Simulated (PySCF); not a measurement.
**Excited-state calculation, with input and output: C7H9 (charge +1)**

- system: C7H9, charge +1
- method: TDDFT revPBE/6-31G, vertical, gas phase, core orbitals frozen in the response (PySCF 2.14.0)

The geometry comes from this level: GFN2-xTB. It belongs to a series of runs on one base structure; here: revPBE/6-31G; 1 states; grid level 3.

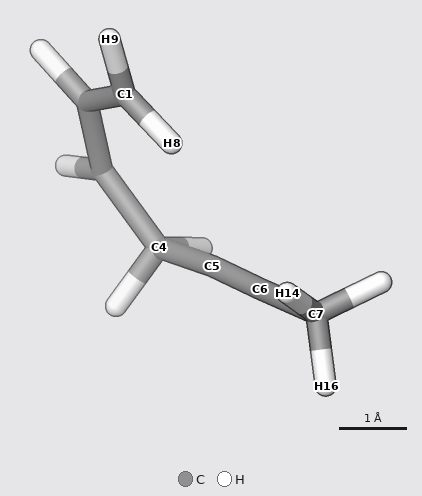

Fig. 1: The input geometry (stick view, seen at a tilt; atoms are numbered from 1 in the order of the input). Bond lengths as drawn: C–C 1.21 to 1.45 Å and C–H 1.08 to 1.11 Å.

Input
```
{"job": {"kind": "uv", "xc": "revPBE", "basis": "6-31G", "nstates": 1, "ntriplets": 0, "tda": false, "grid": 3}, "charge": 1, "multiplicity": 1}
C     -1.792697     1.013707    -0.102604
C     -2.280566    -0.253839    -0.086456
C     -1.515977    -1.413887     0.095984
C     -0.092883    -1.570120     0.303822
C      0.817623    -0.459571     0.347259
C      1.681740     0.383496     0.401673
C      2.673689     1.411277     0.461089
H     -0.743508     1.224964     0.027379
H     -2.454592     1.852697    -0.248699
H     -3.345172    -0.401284    -0.222408
H     -2.063674    -2.350553     0.085260
H      0.268230    -2.296333    -0.448424
H      0.028939    -2.163188     1.230161
H      2.260115     2.321123     0.895345
H      3.032566     1.634758    -0.544753
H      3.518568     1.075697     1.061445
```

The first line tells a small driver script what to run in PySCF; the rest is the geometry in Å.

Machine: 1 CPU thread, shared host.

Run as:
```bash
OMP_NUM_THREADS=1 python <driver script> task.json out
```

The program's output
```
coarse grid: 13184 points
cycle   1  E = -271.6721068509  dE =  9.809e-01  |g| = 4.295e-01  |ddm| = 3.860e+00
cycle   2  E = -270.6871729362  dE =  9.849e-01  |g| = 1.408e+00  |ddm| = 2.331e+00
cycle   3  E = -271.6792459213  dE = -9.921e-01  |g| = 3.857e-01  |ddm| = 2.195e+00
cycle   4  E = -271.7259818735  dE = -4.674e-02  |g| = 1.416e-01  |ddm| = 5.462e-01
cycle   5  E = -271.7279883059  dE = -2.006e-03  |g| = 1.198e-01  |ddm| = 2.536e-01
cycle   6  E = -271.7333517366  dE = -5.363e-03  |g| = 3.096e-02  |ddm| = 2.026e-01
cycle   7  E = -271.7335717196  dE = -2.200e-04  |g| = 1.737e-02  |ddm| = 3.830e-02
cycle   8  E = -271.7336803850  dE = -1.087e-04  |g| = 5.806e-03  |ddm| = 2.618e-02
cycle   9  E = -271.7336892758  dE = -8.891e-06  |g| = 1.324e-03  |ddm| = 8.244e-03
final grid: 187104 points
cycle  10  E = -271.6474110154  dE = -2.476e-05  |g| = 1.128e-02  |ddm| = 4.480e-02
cycle  11  E = -271.6473540961  dE =  5.692e-05  |g| = 1.730e-02  |ddm| = 3.321e-02
cycle  12  E = -271.6474111674  dE = -5.707e-05  |g| = 9.428e-03  |ddm| = 3.225e-02
cycle  13  E = -271.6474469644  dE = -3.580e-05  |g| = 1.158e-03  |ddm| = 1.522e-02
cycle  14  E = -271.6474473562  dE = -3.918e-07  |g| = 4.553e-04  |ddm| = 2.052e-03
cycle  15  E = -271.6474474302  dE = -7.402e-08  |g| = 9.015e-05  |ddm| = 6.583e-04
cycle  16  E = -271.6474474315  dE = -1.291e-09  |g| = 5.955e-05  |ddm| = 2.014e-04
cycle  17  E = -271.6474474329  dE = -1.395e-09  |g| = 1.417e-05  |ddm| = 8.642e-05
cycle  18  E = -271.6474474330  dE = -6.526e-11  |g| = 2.952e-06  |ddm| = 2.899e-05
```

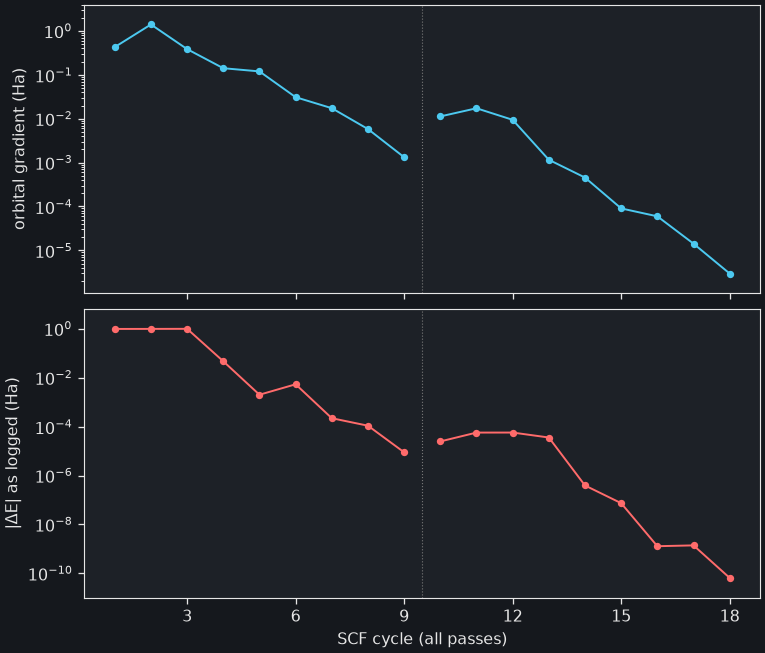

Fig. 2: Convergence of the self-consistent field: orbital gradient and size of the energy change against the SCF cycle. The dotted line marks the change from a coarse to the final integration grid. The first 9 cycles use a coarse grid, the final grid takes over at cycle 10, and the field converges after 18 cycles in all.

```
converged SCF energy = -271.6474474330

Static polarisability (au): isotropic 82.519, principal 33.694 82.687 131.177

Singlet excitations
state   eV       nm        f      main configurations
  1   1.2968    956.1   0.00009   H->L 0.98
```

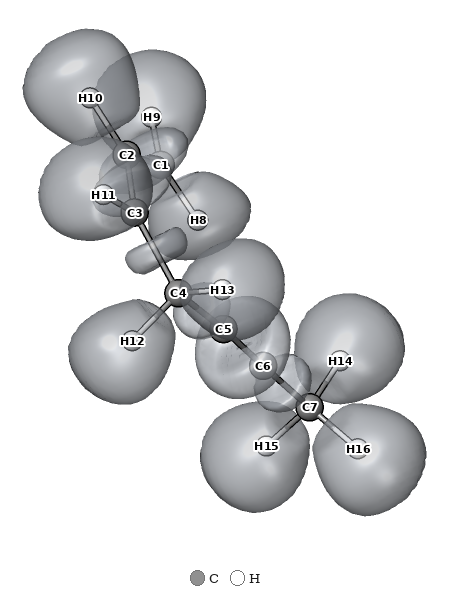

Fig. 3: Isosurface of the ELF at 0.8 (grey), seen at an oblique angle. Only the valence region is drawn (cores and ρ < 0.01 e/Å³ removed). The ELF exceeds this value in six regions between bonded C–C atoms (shared pairs) and nine regions around hydrogen nuclei. Along the contacts the grid gives the following. C–C (1.21 Å): the ELF peaks at about 0.85 between the atoms; a double or triple bond.

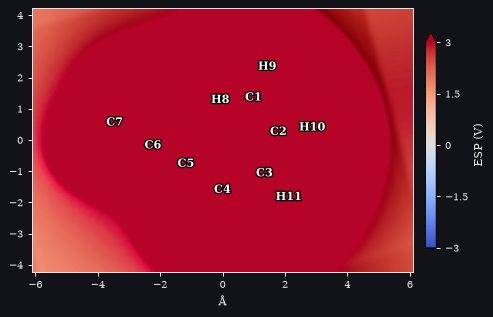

Fig. 4: Electrostatic potential on the plane of atoms C3, C2 and H10. The potential has no marked negative region in this plane.

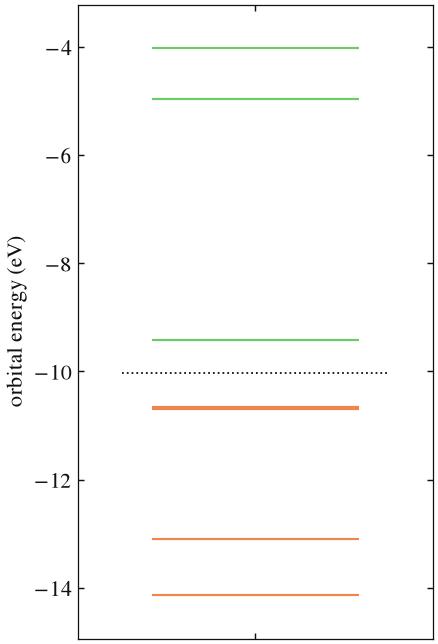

Fig. 5: Orbital energies near the frontier; the dotted line parts filled from empty levels, and levels within 0.02 eV of each other stand side by side. Highest filled −10.66 eV, lowest empty −9.42 eV, 1.24 eV apart.

Results in brief

- outcome: converged
- total energy: −271.647447 hartree
- HOMO: −10.66 eV
- LUMO: −9.42 eV
- mean polarisability: 82.52 a.u.
- lowest excitation: 1.30 eV
- wall time: 15 s
- peak memory: 0.5 GiB

Settings chosen away from the usual ones: revPBE/6-31G; 1 states; grid level 3.

Hardware used: one thread of AMD EPYC 9R14. The machine was shared with other jobs.
